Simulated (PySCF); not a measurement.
# LiO (doublet): what the fields show

```yaml
atoms:
  - { symbol: Li, position_ang: [0.0000, 0.0000, -1.1872] }
  - { symbol: O, position_ang: [0.0000, 0.0000, 0.5208] }
```

The calculation used PBE0/aug-cc-pVDZ(-PP), non-relativistic Hamiltonian with scalar-relativistic core potentials where named, at a bond length of 1.708 Å (PySCF).

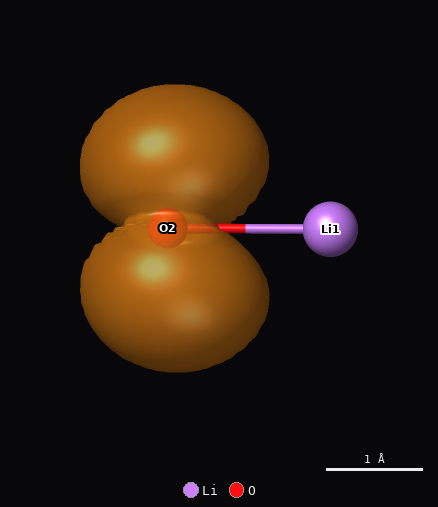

Figure 1. Isosurfaces of the spin density at +0.015 (orange) and −0.015 e/Å³ (purple), seen from one side.

Question: Where is the unpaired spin?

Answer: The unpaired spin (1 electron) lies mostly on O2 (about 1.0), in electrons by Hirshfeld's partition.

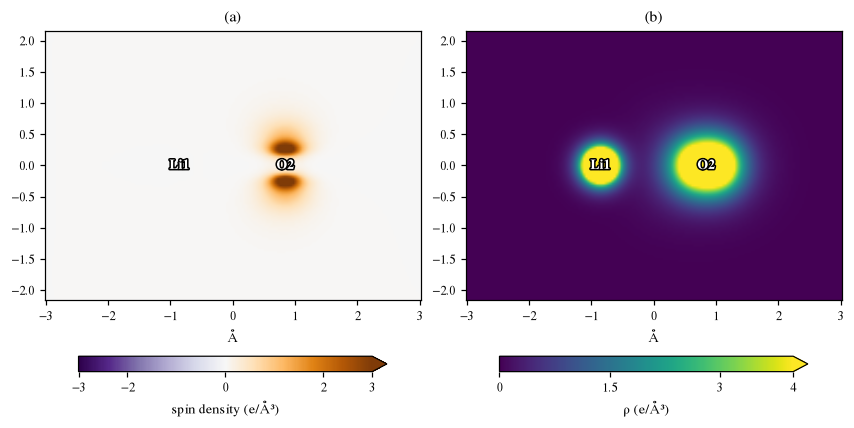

Figure 2. (a) spin density (α minus β); (b) electron density on a plane that holds the molecular axis.

Question: What do the fields say about this system?

Answer: Atoms in the plane: Li and O.
Li–O (1.71 Å): ρ is about 0.71 e/Å³ halfway.

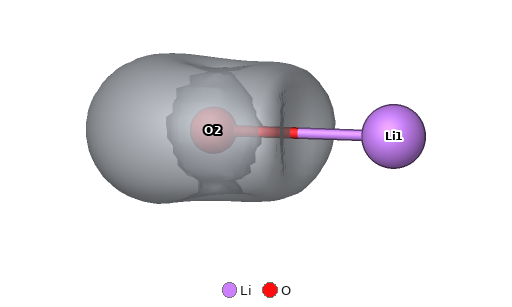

Figure 3. Isosurface of the electron localisation function at 0.75 (grey), seen from one side. Core shells and regions of very low density are left out.

Question: Where are the electrons localised?

Answer: The surface consists of one region wrapped around O (its valence shell). Along the contacts the grid gives the following. Li–O (1.71 Å): the ELF peaks at about 0.90 in the valence shell of O, 0.6 Å from its nucleus, and falls to about 0.25 next to Li: a largely ionic contact.

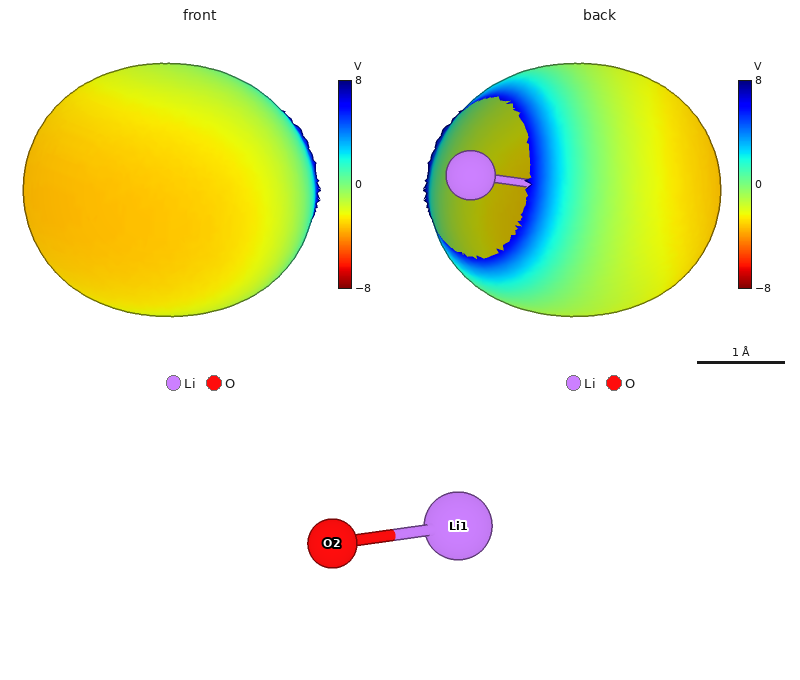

Figure 4. The electrostatic potential painted on the density surface at 0.004 e/bohr³, seen from the front and from behind; the colour scale runs from red (negative) to blue (positive). The bare structure is drawn below in the same view.

Question: Where is the surface potential most negative and most positive?

Answer: The most negative region (about −3.4 V, or −78 kcal/mol for a unit charge) lies over O2, the most positive (about +6.2 V, or +143 kcal/mol for a unit charge) over Li1. O2 is a likely acceptor of a hydrogen bond.
